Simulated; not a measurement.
ThSeO

The calculation's input:

```
crystal:
  lattice:
    - [4.1418906375, 0.0, 0.0]
    - [0.0, 4.1418906375, 0.0]
    - [0.0, 0.0, 7.2432603239]
  atoms:
    - { symbol: Th, position: [0.5, 0.0, 0.1882538166] }
    - { symbol: Th, position: [0.0, 0.5, 0.8117461834] }
    - { symbol: O, position: [0.0, 0.0, 0.0] }
    - { symbol: O, position: [0.5, 0.5, 0.0] }
    - { symbol: Se, position: [0.5, 0.0, 0.6357581257] }
    - { symbol: Se, position: [0.0, 0.5, 0.3642418743] }
basis:
  ecutwfc: 420
kpoints:
  mp_grid: { grid: [10, 10, 6] }
hamiltonian:
  xc: pbesol
scf:
  occupations: { method: gaussian, width: 0.05 }
output:
  forces: true
  stress: true
  eigenvalues: true
  write_density: true
  write_potential: true
  elf: true
  volumetric_format: npy
```

Run with:

```sh
dft run input.yaml --threads 4 --pin off --max-ram 10240MiB --backend cpu --events-out ev --progress --plain --runs-dir out
```

Below, planes, directions and counts refer to the conventional cell (a = 4.14 Å, b = 4.14 Å, c = 7.24 Å, α = 90.00°, β = 90.00°, γ = 90.00°).

Space group P4/nmm; a generated structure, not necessarily the stable one; built by placing these elements on a known structure type; not relaxed (largest force 0.9 eV/Å); computed pressure about −12 GPa in this cell.

Method: DFT PBEsol, scalar-relativistic, plane waves, PAW.

The density is the valence pseudo-density of a PAW calculation; it isn't the true density close to the nuclei.

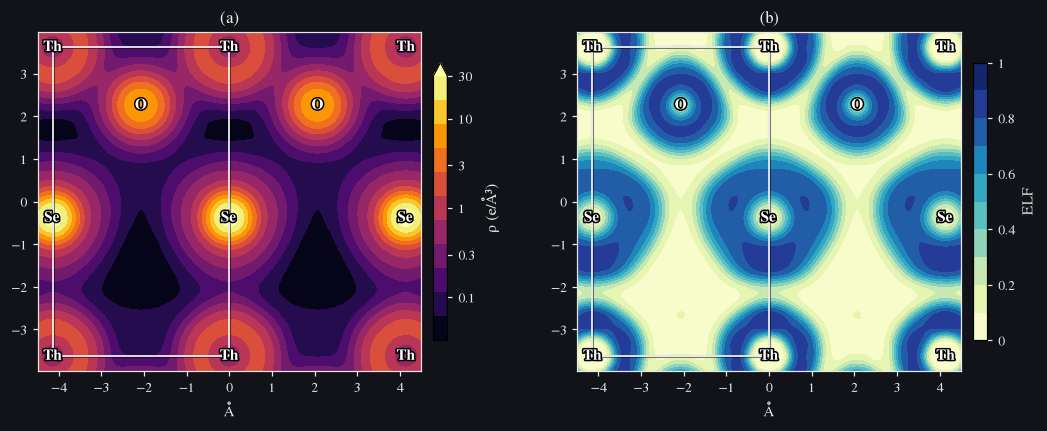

Figure 1. (a) valence pseudo-density; (b) electron localisation function on the (100) plane of the conventional cell.

> Read the bonding off the picture.

The plane passes through Th, O and Se nuclei. Th–O (2.48 Å): ρ is about 0.47 e/Å³ halfway, with its minimum of 0.42 e/Å³ about 1.4 Å from Th; the ELF is about 0.30 at the midpoint; no localised pair shows between them. Th–Se (3.24 Å): ρ is about 0.2 e/Å³ halfway; the ELF is about 0.30 at the midpoint (no shared electron pair shows on this line). Between the atoms the lowest density in this plane is 0.03 e/Å³. The features right at Th lie inside the PAW spheres, where the map follows smoothed inner orbitals and isn't to be read closely.

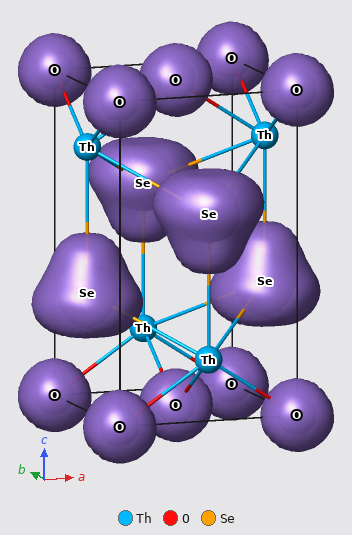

Figure 2. Isosurface of the ELF at 0.75 (purple), seen slightly off an axis. Core shells and regions of very low density are left out. Sticks mark near contacts.

> Describe the localisation domains.

At this value the surface marks out two regions wrapped around O (the valence shell of each) and two regions wrapped around Se (the valence shell of each), counted in one cell of 6 atoms. Any copies at cell faces, edges or corners count once. Profiles from the grid: Th–Se (3.19 Å): the ELF is about 0.30 at the midpoint: no shared electron pair shows on this line.

> Does the calculation make it a metal, or give it a gap?

It is gapped, with a Kohn–Sham gap of 0.86 eV on the k-point mesh (the band edges may lie off the mesh, which would make the gap smaller).

The PBEsol single point behind this (6 atoms in its input) took 13 s (wall time) on 4 threads of Arm Neoverse V1, with a peak memory of 0.68 GiB. The host was shared, and the program was a development build.
